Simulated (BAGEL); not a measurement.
# GeHBrO (SMILES [OH][Ge][Br]) at HF/6-31G(d) (density fitting with qzvpp-jkfit, spherical functions)

Aim: the vertical electron affinity of GeHBrO at HF/6-31G* (density fitting with qzvpp-jkfit, spherical functions), from 2 runs. 

The results are computed with BAGEL 1.2.2.

5 further runs of the same task are left out: 2 that didn't finish, 3 set aside as unsound or not needed.

### Step 1. Starting point

GeHBrO has 4 atoms, charge 0, and is taken as a singlet. As SMILES, `[OH][Ge][Br]`. The coordinates come from a PBE0-D4/def2-TZVP relaxation.

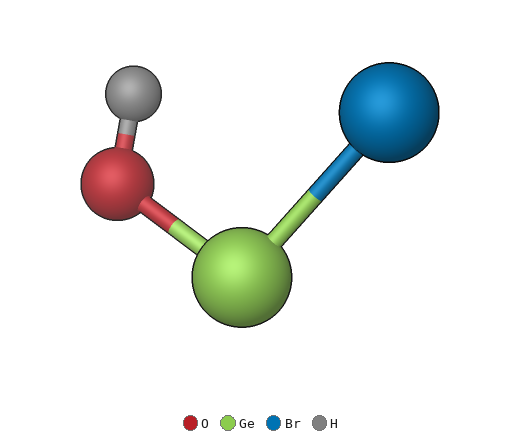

Viewed from a chosen angle; oxygen red, germanium green, bromine blue, hydrogen grey.

### Step 2. The energy at HF/6-31G(d) (density fitting with qzvpp-jkfit, spherical functions)

hf.json reads:

```json
{ "bagel": [

{
  "title": "molecule",
  "basis": "6-31gs.json",
  "df_basis": "qzvpp-jkfit",
  "angstrom": "true",
  "geometry": [
    { "atom": "O", "xyz": [   -0.884800,    0.569300,   -0.516300 ] },
    { "atom": "Ge", "xyz": [   -0.674200,   -0.628600,    0.771400 ] },
    { "atom": "Br", "xyz": [    1.688500,   -0.856600,    0.675300 ] },
    { "atom": "H", "xyz": [   -0.074000,    0.855700,   -0.950600 ] }
  ]
},
{ "title": "hf" },
{ "title": "print", "file": "orbitals.molden", "orbitals": "true" }

]}
```

The basis set 6-31G* is read from a file made from the Basis Set Exchange's data (not shown).

The run is started by

```sh
$ BAGEL_NUM_THREADS=1 BAGEL hf.json > hf.out
```

Output:

```text
* using 1 threads per process

  ===============================================================
  ===============================================================

  *** Geometry ***

  { "atom" : "O", "xyz" : [     -1.672030,      1.075821,     -0.975666 ] },
  { "atom" : "Ge", "xyz" : [     -1.274053,     -1.187882,      1.457735 ] },
  { "atom" : "Br", "xyz" : [      3.190803,     -1.618739,      1.276132 ] },
  { "atom" : "H", "xyz" : [     -0.139840,      1.617039,     -1.796374 ] },

  Number of auxiliary basis functions:      627

  Since a DF basis is specified, we compute 2- and 3-index integrals:
    o Being stored without compression. Storage requirement is 0.032 GB

  Number of basis functions:       80
  Number of electrons      :       76

    * METHOD: MOLECULE                             0.33

  *** RHF ***

  === Nuclear Repulsion ===
   390.5268563829

      * DIIS with orbital gradients will be used.

  === RHF iteration (6-31gs.json) ===
      0      -4722.49753546          0.01842136           0.11
      1      -4722.58078843          0.01545158           0.11
      2      -4722.68686751          0.00107914           0.10
      3      -4722.68828112          0.00049818           0.11
      4      -4722.68850352          0.00014352           0.11
      5      -4722.68854481          0.00004865           0.11
      6      -4722.68855058          0.00001607           0.11
      7      -4722.68855110          0.00000328           0.11
      8      -4722.68855111          0.00000123           0.11
      9      -4722.68855112          0.00000063           0.11
     10      -4722.68855112          0.00000016           0.11
     11      -4722.68855112          0.00000006           0.11
     12      -4722.68855112          0.00000003           0.11
     13      -4722.68855112          0.00000001           0.11
    * SCF iteration converged.

    * Permanent dipole moment:
           (    0.431050,    -0.038970,    -0.020478) a.u.

    * METHOD: HF                                   1.77

    * METHOD: PRINT                                0.01

  ===============================================================
```

It took 2.3 s on 1 thread of Intel Xeon 6975P-C (Granite Rapids), shared host; peak memory 0.17 GiB.

### Step 3. The doublet anion

hf.json reads:

```json
{ "bagel" : [

{
  "title" : "molecule",
  "basis" : "6-31gs.json",
  "df_basis" : "qzvpp-jkfit",
  "angstrom" : "true",
  "geometry" : [
    { "atom" : "O", "xyz" : [      -0.884800,       0.569300,      -0.516300 ] },
    { "atom" : "Ge", "xyz" : [      -0.674200,      -0.628600,       0.771400 ] },
    { "atom" : "Br", "xyz" : [       1.688500,      -0.856600,       0.675300 ] },
    { "atom" : "H", "xyz" : [      -0.074000,       0.855700,      -0.950600 ] }
  ]
},

{ "title" : "uhf", "charge" : -1, "nopen" : 1 },

{ "title" : "print", "file" : "orbitals.molden", "orbitals" : "true" }

]}
```

The basis set 6-31G* is read from a file made from the Basis Set Exchange's data (not shown).

The run is started by

```sh
$ BAGEL_NUM_THREADS=1 BAGEL hf.json > hf.out
```

Output:

```text
* using 1 threads per process

  ===============================================================
  ===============================================================

  *** Geometry ***

  { "atom" : "O", "xyz" : [     -1.672030,      1.075821,     -0.975666 ] },
  { "atom" : "Ge", "xyz" : [     -1.274053,     -1.187882,      1.457735 ] },
  { "atom" : "Br", "xyz" : [      3.190803,     -1.618739,      1.276132 ] },
  { "atom" : "H", "xyz" : [     -0.139840,      1.617039,     -1.796374 ] },

  Number of auxiliary basis functions:      627

  Since a DF basis is specified, we compute 2- and 3-index integrals:
    o Being stored without compression. Storage requirement is 0.032 GB

  Number of basis functions:       80
  Number of electrons      :       76

    * METHOD: MOLECULE                             0.33

  *** Open-shell HF ***

  === Nuclear Repulsion ===
   390.5268563829

      * DIIS with orbital gradients will be used.

  === UHF iteration (6-31gs.json) ===
      0      -4722.49578064          0.03667397           0.23
      1      -4722.60436671          0.02711613           0.22
      2      -4722.65140024          0.01864834           0.22
      3      -4722.69350538          0.00080526           0.23
      4      -4722.69388300          0.00041241           0.22
      5      -4722.69397061          0.00010108           0.22
      6      -4722.69400398          0.00003221           0.22
      7      -4722.69401004          0.00001804           0.22
      8      -4722.69401221          0.00000583           0.23
      9      -4722.69401305          0.00000310           0.22
     10      -4722.69401337          0.00000158           0.22
     11      -4722.69401347          0.00000080           0.23
     12      -4722.69401350          0.00000050           0.24
     13      -4722.69401351          0.00000029           0.23
     14      -4722.69401351          0.00000011           0.22
     15      -4722.69401351          0.00000005           0.22
     16      -4722.69401351          0.00000003           0.22
     17      -4722.69401351          0.00000001           0.22
     18      -4722.69401351          0.00000001           0.22
    * SCF iteration converged.

    * S^2 (UHF) is 0.7676

    * Permanent dipole moment:
           (   -0.834934,    -0.098551,     0.231093) a.u.

    * METHOD: UHF                                  4.53

    * METHOD: PRINT                                0.01

  ===============================================================
```

Wall time 5.1 s (1 thread of Intel Xeon 6975P-C (Granite Rapids), shared host); peak memory 0.17 GiB.

### Step 4. What came out

At HF/6-31G* (density fitting with qzvpp-jkfit, spherical functions):

| quantity | value |
| --- | --- |
| singlet GeHBrO: total energy | -4722.68855 Eh |
| singlet GeHBrO: dipole moment | 1.10 D |
| singlet GeHBrO: HOMO energy | -10.29 eV |
| singlet GeHBrO: LUMO energy | 0.50 eV |
| singlet GeHBrO: HOMO–LUMO gap | 10.79 eV |
| doublet anion: total energy | -4722.69401 Eh |
| doublet anion: ⟨S²⟩ | 0.768 |
| vertical electron affinity (to the doublet anion) | 0.149 eV |

At fixed nuclei the extra electron is bound by 0.15 eV (3.4 kcal/mol). The basis has no diffuse functions, so the error can be as large as this value.
